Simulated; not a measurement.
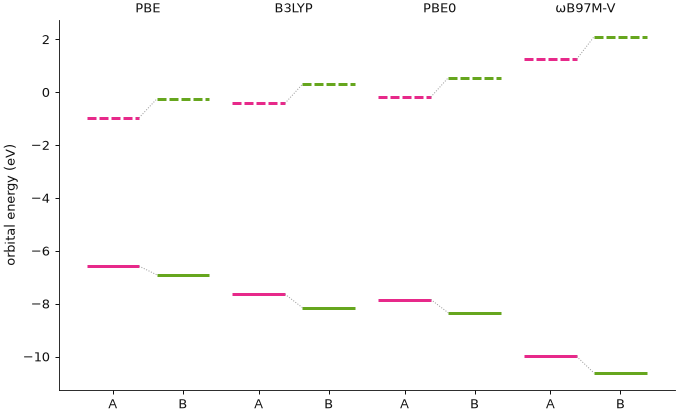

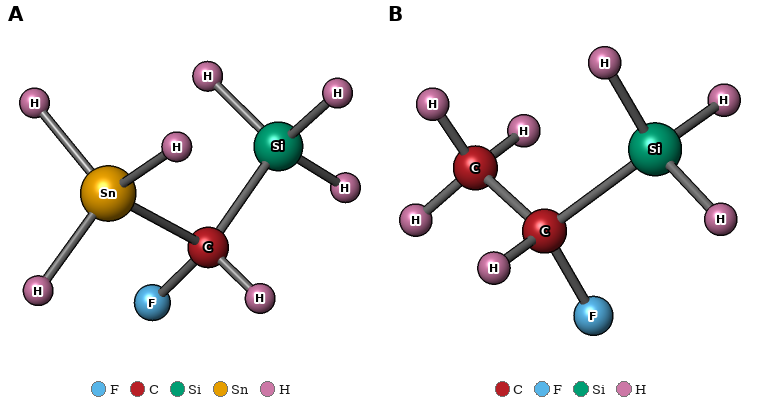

One change: A, CH₇FSiSn (SMILES F[C@@H]([SiH3])[SnH3]), becomes B, C₂H₇FSi (SMILES C[C@@H](F)[SiH3]). SnH₃ on C is replaced by CH₃. HOMO (solid) and LUMO (dashed) computed in def2-TZVPP at PBE0-D4/def2-TZVP geometries, both minima by their frequencies, gas phase. Empty levels above zero depend strongly on the basis.

**What does the change do to HOMO and LUMO?**

PBE: the HOMO falls by 0.32 eV, the LUMO rises by 0.70 eV, and the separation goes from 5.61 to 6.64 eV. B3LYP: the HOMO falls by 0.51 eV, the LUMO rises by 0.72 eV, and the separation goes from 7.21 to 8.45 eV. PBE0: the HOMO falls by 0.50 eV, the LUMO rises by 0.74 eV, and the separation goes from 7.65 to 8.89 eV. ωB97M-V: the HOMO falls by 0.63 eV, the LUMO rises by 0.85 eV, and the separation goes from 11.24 to 12.73 eV.

**Do the functionals agree on the effect?**

They agree on the direction for both levels; the HOMO shift lies between −0.63 and −0.32 eV and the LUMO shift between 0.70 and 0.85 eV, while the separations themselves differ by up to 6.1 eV between functionals.

Caveats: core potentials past krypton; spin-orbit coupling is left out, and with Sn it can shift these values.
